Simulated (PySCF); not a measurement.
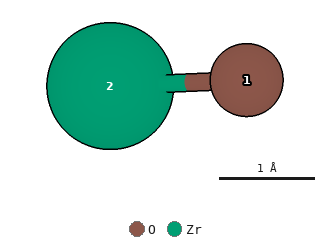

Fig. 1: The structure as given in the input (ball-and-stick view, seen at a tilt; atoms are numbered from 1 in the order of the input). Sticks mark near contacts. Bond lengths as drawn: O–Zr 1.71 Å.

## Energy and gradient calculation, with input and output: ZrO

System: ZrO.
Method: HF/3-21G, RHF (PySCF 2.14.0).

Figures and captions count atoms from 1; the log counts them from 0 in places.

## Input (run.py)
```python
# ZrO
from pyscf import gto

molecule = gto.M(
    atom='''
O        0.000000       0.000000       0.000000
Zr       0.000000       0.000000       1.711600
''',
    charge=0,
    basis='3-21g',
    verbose=4,
    max_memory=1860,
)

mf = molecule.RHF()
mf.conv_tol = 1e-10
mf.kernel()
if not mf.converged:
    mf = mf.newton().run(mf.mo_coeff, mf.mo_occ)

etot = mf.e_tot
print(f'total energy: {etot:.8f} hartree')
grad = mf.nuc_grad_method().kernel()
dip = mf.dip_moment()
pop, q = mf.mulliken_pop()
```

Launched with:
```bash
OMP_NUM_THREADS=1 python run.py
```

## Log
```
PySCF version 2.14.0

[INPUT] num. atoms = 2
[INPUT] num. electrons = 48
[INPUT] charge = 0
[INPUT] spin (= nelec alpha-beta = 2S) = 0
[INPUT] symmetry False subgroup None
[INPUT] Mole.unit = angstrom
[INPUT] Symbol           X                Y                Z      unit          X                Y                Z       unit  Magmom
[INPUT]  1 O      0.000000000000   0.000000000000   0.000000000000 AA    0.000000000000   0.000000000000   0.000000000000 Bohr   0.0
[INPUT]  2 Zr     0.000000000000   0.000000000000   1.711600000000 AA    0.000000000000   0.000000000000   3.234455234806 Bohr   0.0

nuclear repulsion = 98.9347438036924
number of shells = 19
number of NR pGTOs = 96
number of NR cGTOs = 45
basis = 3-21g
ecp = {}

******** <class 'pyscf.scf.hf.RHF'> ********
method = RHF
initial guess = minao
damping factor = 0
level_shift factor = 0
DIIS = <class 'pyscf.scf.diis.CDIIS'>
diis_start_cycle = 1
diis_space = 8
diis_damp = 0
SCF conv_tol = 1e-10
SCF conv_tol_grad = None
SCF max_cycles = 50
direct_scf = True
direct_scf_tol = 1e-13
Set gradient conv threshold to 1e-05
Initial guess from minao.
init E= -3591.3399201234
  HOMO = -0.207563286020764  LUMO = -0.0332815232810189  gap/eV = 4.74245
cycle= 1 E= -3596.19517101503  delta_E= -4.86  |g|= 0.985  |ddm|= 1.65
  HOMO = -0.263620485743924  LUMO = -0.0946338851358165  gap/eV = 4.59836
cycle= 2 E= -3595.54583685409  delta_E= 0.649  |g|= 2.07  |ddm|= 2.06
  HOMO = -0.236741888617994  LUMO = 0.0100295235321259  gap/eV = 6.71499
cycle= 3 E= -3596.45865240098  delta_E= -0.913  |g|= 0.0613  |ddm|= 1.29
  HOMO = -0.238443011297128  LUMO = 0.0139098817800088  gap/eV = 6.86687
cycle= 4 E= -3596.46015870209  delta_E= -0.00151  |g|= 0.02  |ddm|= 0.114
  HOMO = -0.235666478617364  LUMO = 0.0168244806386994  gap/eV = 6.87063
cycle= 5 E= -3596.46046387028  delta_E= -0.000305  |g|= 0.00684  |ddm|= 0.0593
  HOMO = -0.235866054748981  LUMO = 0.017010285537483  gap/eV = 6.88112
cycle= 6 E= -3596.46050810064  delta_E= -4.42e-05  |g|= 0.00272  |ddm|= 0.0257
  HOMO = -0.235886296580307  LUMO = 0.0171394904991223  gap/eV = 6.88518
cycle= 7 E= -3596.4605155576  delta_E= -7.46e-06  |g|= 0.000572  |ddm|= 0.0128
  HOMO = -0.235833126521423  LUMO = 0.0172194622859507  gap/eV = 6.88591
cycle= 8 E= -3596.46051610656  delta_E= -5.49e-07  |g|= 0.000177  |ddm|= 0.00347
  HOMO = -0.235828165450015  LUMO = 0.0172255527826265  gap/eV = 6.88594
cycle= 9 E= -3596.46051614922  delta_E= -4.27e-08  |g|= 6.64e-05  |ddm|= 0.000798
  HOMO = -0.235825966608519  LUMO = 0.0172259612105692  gap/eV = 6.88589
cycle= 10 E= -3596.46051615575  delta_E= -6.53e-09  |g|= 2.68e-05  |ddm|= 0.000288
  HOMO = -0.23582578557721  LUMO = 0.0172249723922848  gap/eV = 6.88586
cycle= 11 E= -3596.46051615693  delta_E= -1.18e-09  |g|= 9.38e-06  |ddm|= 0.000124
  HOMO = -0.235826537112124  LUMO = 0.0172245475454809  gap/eV = 6.88587
cycle= 12 E= -3596.46051615704  delta_E= -1.1e-10  |g|= 1.09e-06  |ddm|= 4.64e-05
  HOMO = -0.235826655156341  LUMO = 0.0172246028302721  gap/eV = 6.88588
cycle= 13 E= -3596.46051615704  delta_E= 5e-12  |g|= 2.2e-07  |ddm|= 1.11e-05
  HOMO = -0.235826622482366  LUMO = 0.0172246459392691  gap/eV = 6.88588
```

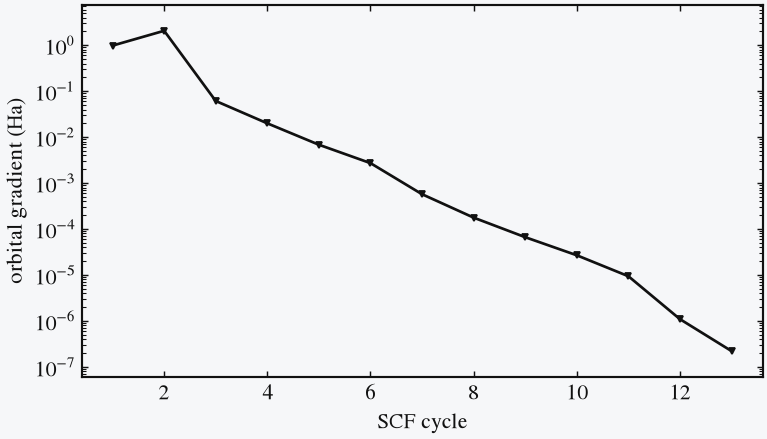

Fig. 2: Convergence of the self-consistent field: orbital gradient against the SCF cycle. The residual comes down, with one marked jump up, by a factor of about 2, at step 2.

```
Extra cycle  E= -3596.46051615704  delta_E= -8.64e-12  |g|= 1.88e-07  |ddm|= 1.35e-06
converged SCF energy = -3596.46051615704
total energy: -3596.46051616 hartree

******** <class 'pyscf.grad.rhf.Gradients'> for <class 'pyscf.scf.hf.RHF'> ********
unit = Eh/Bohr
--------------- RHF gradients ---------------
         x                y                z
0 O     0.0000000000    -0.0000000000    -0.0023342752
1 Zr    -0.0000000000     0.0000000000     0.0023342752
----------------------------------------------
Dipole moment(X, Y, Z, Debye): -0.00000, -0.00000,  1.99344
 ** Mulliken pop  **
pop of  0 O 1s            1.98675
pop of  0 O 2s            0.43839
pop of  0 O 3s            1.53309
pop of  0 O 2px           0.64676
pop of  0 O 2py           0.64676
pop of  0 O 2pz           0.70381
pop of  0 O 3px           0.89314
pop of  0 O 3py           0.89314
pop of  0 O 3pz           0.82428
pop of  1 Zr 1s           1.99997
pop of  1 Zr 2s           1.99993
pop of  1 Zr 3s           1.99873
pop of  1 Zr 4s           2.00257
pop of  1 Zr 5s           1.42978
pop of  1 Zr 6s           0.24534
pop of  1 Zr 2px          1.99975
pop of  1 Zr 2py          1.99975
pop of  1 Zr 2pz          1.99942
pop of  1 Zr 3px          2.00052
pop of  1 Zr 3py          2.00052
pop of  1 Zr 3pz          2.00157
pop of  1 Zr 4px          1.97998
pop of  1 Zr 4py          1.97998
pop of  1 Zr 4pz          1.96514
pop of  1 Zr 5px          0.07849
pop of  1 Zr 5py          0.07849
pop of  1 Zr 5pz          0.14515
pop of  1 Zr 6px         -0.01122
pop of  1 Zr 6py         -0.01122
pop of  1 Zr 6pz          0.02860
pop of  1 Zr 3dxy         1.95391
pop of  1 Zr 3dyz         1.95734
pop of  1 Zr 3dz^2        1.96305
pop of  1 Zr 3dxz         1.95734
pop of  1 Zr 3dx2-y2      1.95391
pop of  1 Zr 4dxy         0.04764
pop of  1 Zr 4dyz         0.20458
pop of  1 Zr 4dz^2        0.49641
pop of  1 Zr 4dxz         0.20458
pop of  1 Zr 4dx2-y2      0.04764
pop of  1 Zr 5dxy        -0.00155
pop of  1 Zr 5dyz         0.25067
pop of  1 Zr 5dz^2        0.23805
pop of  1 Zr 5dxz         0.25067
pop of  1 Zr 5dx2-y2     -0.00155
 ** Mulliken atomic charges  **
charge of    0O =     -0.56610
charge of    1Zr =      0.56610
```

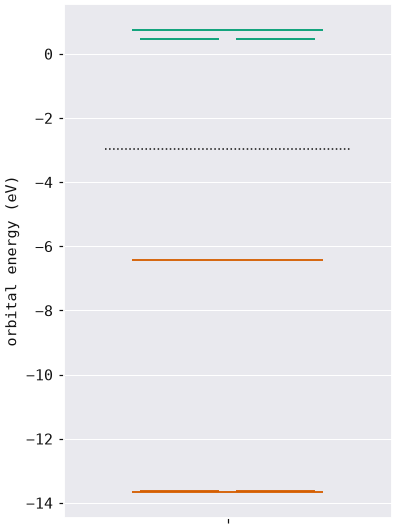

Fig. 3: Orbital energies near the frontier; the dotted line parts filled from empty levels, and levels within 0.02 eV of each other stand side by side. Highest filled −6.42 eV, lowest empty 0.47 eV, 6.89 eV apart.

## Key numbers

```json
{"quantity": "outcome", "value": "converged"}
{"quantity": "total energy", "value": "−3596.460516 hartree"}
{"quantity": "basis functions", "value": "45"}
{"quantity": "largest force", "value": "0.120 eV/Å"}
{"quantity": "HOMO", "value": "−6.42 eV"}
{"quantity": "LUMO", "value": "0.47 eV"}
{"quantity": "dipole moment", "value": "1.99 D"}
{"quantity": "hardware", "value": "1 thread of Intel Xeon @ 2.50GHz (Skylake/Cascade Lake), 189 GiB of memory available, shared host"}
{"quantity": "wall time", "value": "3.3 s"}
{"quantity": "peak memory", "value": "0.12 GiB"}
```

Also noted for this run: no relativistic term for heavy atoms.
